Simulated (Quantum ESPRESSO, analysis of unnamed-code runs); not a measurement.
# C (Fd-3m):N_C, the line between charges +1/0 (Quantum ESPRESSO), part 2 of 2

How strongly does a change of charge (+1/0) at N_C couple to the lattice of C (Fd-3m)? Model: a cell of 64 host atoms with 1 C taken out and 1 N put in.

Quantum ESPRESSO 7.5; Quantum ESPRESSO plane-wave DFT, LDA, GBRV 1.5 LDA potentials; two charge states of a defect supercell and the line between their minima.

So far: Starting point; Relaxation at charge +1.

## 3. Relaxation at charge 0

Level of this step: Quantum ESPRESSO plane-wave DFT, LDA, GBRV 1.5 LDA potentials; relaxation of all atoms of a defect supercell at fixed charge in a uniform background (Quantum ESPRESSO).

The state with one electron more starts from the ideal cell with other random displacements.

Input file pw.in:

```
&CONTROL
  calculation = 'relax'
  prefix = 'pwscf'
  outdir = './tmp'
  pseudo_dir = './pseudo'
  tprnfor = .true.
  disk_io = 'low'
  nstep = 90
  forc_conv_thr = 0.00047
  etot_conv_thr = 0.0001
/
&SYSTEM
  ibrav = 0
  A = 7.06415252
  nat = 64
  ntyp = 2
  ecutwfc = 45
  ecutrho = 360
  nbnd = 137
  occupations = 'smearing'
  smearing = 'fd'
  degauss = 0.00073499
  nspin = 2
  starting_magnetization(1) = 0.125
  starting_magnetization(2) = 0.1
  tot_magnetization = 1
  nosym = .true.
/
&ELECTRONS
  conv_thr = 6d-08
  electron_maxstep = 100
  mixing_beta = 0.3
/
&IONS
  ion_dynamics = 'bfgs'
/
ATOMIC_SPECIES
C     12.0110 c_lda_v1.2.uspp.F.UPF
N     14.0070 n_lda_v1.2.uspp.F.UPF
CELL_PARAMETERS alat
   1.0000000003    0.0000000000    0.0000000000
   0.0000000000    1.0000000003    0.0000000000
   0.0000000000    0.0000000000    1.0000000003
ATOMIC_POSITIONS alat
C      0.0020521509   -0.0002987798    0.0011506345
C      0.0016593138    0.2517649346    0.2519564629
[... 13 atom lines left out ...]
C      0.3748099816    0.3749702094    0.6219213637
[... 6 atom lines left out ...]
C      0.3751019215    0.6248864796    0.3750815391
[... 4 atom lines left out ...]
C      0.2531010234    0.7490156278    0.5016386705
[... 9 atom lines left out ...]
C      0.6237697208    0.3736516462    0.3784031790
[... 18 atom lines left out ...]
N      0.5010691748    0.5039726121    0.5012569923
[... 3 atom lines left out ...]
C      0.6242114798    0.6235587693    0.6263522659
[... 2 atom lines left out ...]
C      0.8725548679    0.8752470686    0.6225561539
K_POINTS gamma
```

Command:

```
> OMP_NUM_THREADS=1 mpirun -n 4 pw.x -in pw.in > pw.out
```

The log of the run:

```text
[shortened: banners, details of potentials and solvers, and blank lines are left out]
[banner, memory and clock lines left out]
     gamma-point specific algorithms are used
     bravais-lattice index     =            0
     lattice parameter (alat)  =      13.3493  a.u.
     unit-cell volume          =    2378.9034 (a.u.)^3
     number of atoms/cell      =           64
     number of atomic types    =            2
     number of electrons       =       257.00 (up: 129.00, down: 128.00)
     number of Kohn-Sham states=          137
     kinetic-energy cutoff     =      45.0000  Ry
     charge density cutoff     =     360.0000  Ry
     scf convergence threshold =      6.0E-08
     mixing beta               =       0.3000
     number of iterations used =            8  plain     mixing
     energy convergence thresh.=      1.0E-04
     force convergence thresh. =      4.7E-04
     Exchange-correlation= SLA  PZ   NOGX NOGC
                           (   1   1   0   0   0   0   0)
     nstep                     =           90
     crystal axes: (cart. coord. in units of alat)
               a(1) = (   1.000000   0.000000   0.000000 )
               a(2) = (   0.000000   1.000000   0.000000 )
               a(3) = (   0.000000   0.000000   1.000000 )
     PseudoPot. # 1 for C  read from file:
     c_lda_v1.2.uspp.F.UPF
     Pseudo is Ultrasoft + core correction, Zval =  4.0
     PseudoPot. # 2 for N  read from file:
     n_lda_v1.2.uspp.F.UPF
     Pseudo is Ultrasoft + core correction, Zval =  5.0
     atomic species   valence    mass     pseudopotential
     C                 4.00    12.01100     C ( 1.00)
[...]
number of scf cycles    =   7
     number of bfgs steps    =   6
     energy             old  =    -745.7542538730 Ry
     energy             new  =    -745.7542866853 Ry
     CASE: energy            _new < energy            _old
     new trust radius        =       0.0016286678 bohr
[...]
ATOMIC_POSITIONS (alat)
C                0.0000357625       -0.0002680595       -0.0001067520
[...]
Self-consistent Calculation
     iteration #  1     ecut=    45.00 Ry     beta= 0.30
     total energy              =    -745.75429614 Ry
     estimated scf accuracy    <       0.00000371 Ry
     total magnetization       =     1.00 Bohr mag/cell
[...]
iteration #  6     ecut=    45.00 Ry     beta= 0.30
[...]
k = 0.0000 0.0000 0.0000 (  6075 PWs)   bands (ev):
    -8.3255  -6.7421  -5.7819  -5.7804  -5.7795  -5.6838  -5.6835  -4.4505
[...]
k = 0.0000 0.0000 0.0000 (  6075 PWs)   bands (ev):
    -8.2731  -6.6604  -5.7520  -5.7518  -5.7514  -5.6690  -5.6686  -4.4086
[...]
the spin up/dw Fermi energies are    17.4647   15.1493 ev
!    total energy              =    -745.75429582 Ry
     estimated scf accuracy    <          5.8E-10 Ry
[...]
total magnetization       =     1.00 Bohr mag/cell
     absolute magnetization    =     1.05 Bohr mag/cell
     convergence has been achieved in   6 iterations
     Forces acting on atoms (cartesian axes, Ry/au):
     atom    1 type  1   force =     0.00000302    0.00007452    0.00000748
[...]
Total force =     0.001517     Total SCF correction =     0.000023
[...]
bfgs converged in   8 scf cycles and   7 bfgs steps
[...]
End of BFGS Geometry Optimization
     Final energy             =    -745.7542958182 Ry
[...]
ATOMIC_POSITIONS (alat)
C                0.0000357625       -0.0002680595       -0.0001067520
```

Relaxation path:

```csv
step,energy less that of the first step (eV)
0,0.0000
1,-1.0324
2,-1.1796
3,-1.1950
4,-1.2006
5,-1.2021
6,-1.2025
7,-1.2026
```

The atoms that moved most (Å):

```csv
atom,dx,dy,dz,length
C38,0.040,-0.023,-0.055,0.072
C16,-0.025,-0.025,0.048,0.060
C20,0.030,0.047,0.008,0.056
C61,0.027,0.033,0.014,0.045
C23,-0.027,0.026,-0.025,0.045
C5,-0.028,-0.024,0.016,0.040
C46,0.014,-0.008,-0.037,0.040
C15,-0.032,0.019,-0.014,0.040
```

Levels next to the filling edge at the end (bands from 1, the run's own zero):

```csv
spin,band,energy (eV),filled by count
up,125,10.812,yes
up,126,13.586,yes
up,127,13.586,yes
up,128,13.589,yes
up,129,17.035,yes
up,130,17.874,no
up,131,17.918,no
up,132,17.933,no
up,133,18.173,no
up,134,18.173,no
down,124,10.825,yes
down,125,10.826,yes
down,126,13.605,yes
down,127,13.606,yes
down,128,13.609,yes
down,129,17.170,no
down,130,17.933,no
down,131,17.971,no
down,132,17.984,no
down,133,18.193,no
```

From the first step to the last the energy fell by 1.203 eV, and the largest move was 0.07 Å (C38).

## 4. Single points along the line

The straight line between the two minima reduces the change of structure to one coordinate; points past both ends test how harmonic the wells are.

R(λ) = R₀ + λ (R₁ − R₀), centre of mass held: λ = 0 is the minimum of charge 0, λ = 1 that of charge +1. One of the runs, charge +1 at λ = 0:

Input file pw.in:

```
&CONTROL
  calculation = 'scf'
  prefix = 'pwscf'
  outdir = './tmp'
  pseudo_dir = './pseudo'
  tprnfor = .true.
  disk_io = 'low'
/
&SYSTEM
  ibrav = 0
  A = 7.06415252
  nat = 64
  ntyp = 2
  ecutwfc = 45
  ecutrho = 360
  nbnd = 136
  occupations = 'smearing'
  smearing = 'fd'
  degauss = 0.00073499
  tot_charge = 1
  nosym = .true.
/
&ELECTRONS
  conv_thr = 6d-08
  electron_maxstep = 100
  mixing_beta = 0.5
  startingpot = 'file'
  startingwfc = 'file'
/
ATOMIC_SPECIES
C     12.0110 c_lda_v1.2.uspp.F.UPF
N     14.0070 n_lda_v1.2.uspp.F.UPF
CELL_PARAMETERS alat
   1.0000000003    0.0000000000    0.0000000000
   0.0000000000    1.0000000003    0.0000000000
   0.0000000000    0.0000000000    1.0000000003
ATOMIC_POSITIONS alat
C      0.0000357625   -0.0002680595   -0.0001067520
C      0.0000969658    0.2497723237    0.2499104370
[... 13 atom lines left out ...]
C      0.3713357285    0.3714603613    0.6287632168
[... 6 atom lines left out ...]
C      0.3713180899    0.6286245641    0.3715979858
[... 14 atom lines left out ...]
C      0.6294837017    0.3704655130    0.3706495903
[... 18 atom lines left out ...]
N      0.4997485470    0.5002605691    0.5004457230
[... 2 atom lines left out ...]
C      0.7493222374    0.7491075810    0.4994387755
C      0.6281036743    0.6282138857    0.6283946266
[... 2 atom lines left out ...]
C      0.8749921650    0.8747376405    0.6251207034
K_POINTS gamma
```

The log of the run:

```text
[shortened: banners, details of potentials and solvers, and blank lines are left out]
[banner, memory and clock lines left out]
     gamma-point specific algorithms are used
     bravais-lattice index     =            0
     lattice parameter (alat)  =      13.3493  a.u.
     unit-cell volume          =    2378.9034 (a.u.)^3
     number of atoms/cell      =           64
     number of atomic types    =            2
     number of electrons       =       256.00
     number of Kohn-Sham states=          136
     kinetic-energy cutoff     =      45.0000  Ry
     charge density cutoff     =     360.0000  Ry
     scf convergence threshold =      6.0E-08
     mixing beta               =       0.5000
     number of iterations used =            8  plain     mixing
     Exchange-correlation= SLA  PZ   NOGX NOGC
                           (   1   1   0   0   0   0   0)
     crystal axes: (cart. coord. in units of alat)
               a(1) = (   1.000000   0.000000   0.000000 )
[...]
The initial density is read from file :
     ./tmp/pwscf.save/charge-density
     Self-consistent Calculation
     iteration #  1     ecut=    45.00 Ry     beta= 0.50
     total energy              =    -746.91073606 Ry
     estimated scf accuracy    <       0.29577101 Ry
     iteration #  2     ecut=    45.00 Ry     beta= 0.50
[...]
total energy              =    -747.00232749 Ry
     estimated scf accuracy    <       0.00000052 Ry
     iteration #  8     ecut=    45.00 Ry     beta= 0.50
[...]
k = 0.0000 0.0000 0.0000 (  6075 PWs)   bands (ev):
    -8.4483  -6.8885  -5.7838  -5.7764  -5.7739  -5.6281  -5.6278  -4.4406
[...]
the Fermi energy is    15.1575 ev
!    total energy              =    -747.00232767 Ry
     estimated scf accuracy    <       0.00000005 Ry
[...]
convergence has been achieved in   8 iterations
     Forces acting on atoms (cartesian axes, Ry/au):
     atom    1 type  1   force =     0.00002542    0.00003125   -0.00003494
[...]
Total force =     0.136096     Total SCF correction =     0.000373
```

Energies over each state's relaxed minimum (eV):

```csv
λ,Q (amu½ Å),charge +1,charge 0
-0.4,-0.115,0.2670,0.0199
0,0.000,0.1379,0.0000
0.5,0.144,0.0349,0.0309
1,0.289,0.0000,0.1258
1.4,0.404,0.0233,0.2494
```

## 5. Configuration-coordinate diagram

Each curve is fitted by a parabola E = ½ Ω² Q² through its minimum; S = relaxation energy / ħΩ.

ΔQ = 0.289 amu½ Å, ΔR = 0.083 Å, modal mass 12.0 amu.

```csv
state,ħΩ (meV),relaxation energy (eV),S,largest miss (meV)
charge +1,117.1,0.138,1.18,1.4
charge 0,112.9,0.126,1.11,1.1
```

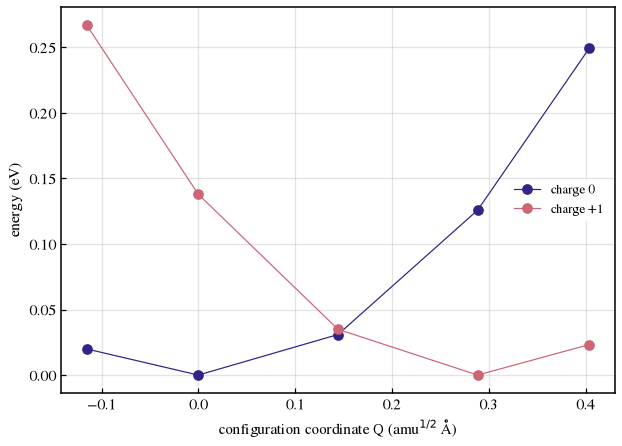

The computed points of both states, each from its own minimum.

## 6. Summary of results

```
ΔQ                                 : 0.29 amu½ Å
relaxation energy of charge plus 1 : 0.14 eV
relaxation energy of charge 0      : 0.13 eV
Huang–Rhys factor of charge 0      : 1.1
```

**Reading.** The change of charge moves the atoms by ΔQ = 0.29 amu½ Å, and the cell's lattice takes up 0.14 eV (charge +1) and 0.13 eV (charge 0). From the minimum of charge 0 to that of charge +1 the largest moves are 0.03 to 0.05 Å, by 4 C atoms, 1.6 Å from the defect's centre. These are differences at fixed charge from uncorrected cell energies; ions beyond the cell can't answer, so in an ionic host they are too small. No level is placed here, since that needs the host's edges and a correction. Limits: one start from small random displacements, which can miss a deeper distorted minimum; one cell of 64 atoms at the zone centre, images 7.1 Å apart; that one point can miss the host's band edges, so a level near an edge may be bound by the sampling alone; LDA makes the gap too small and tends to spread out bound carriers.

[Logs are printed without paths, hosts, clocks, repeated set-up lines and the standing remarks that a program may print on its own settings, such as how far it seeks lower states.]

[Hosts, paths, dates, database ids (printed as entryN), source tags and the programs' standing remarks are cut or masked in the printed files.]
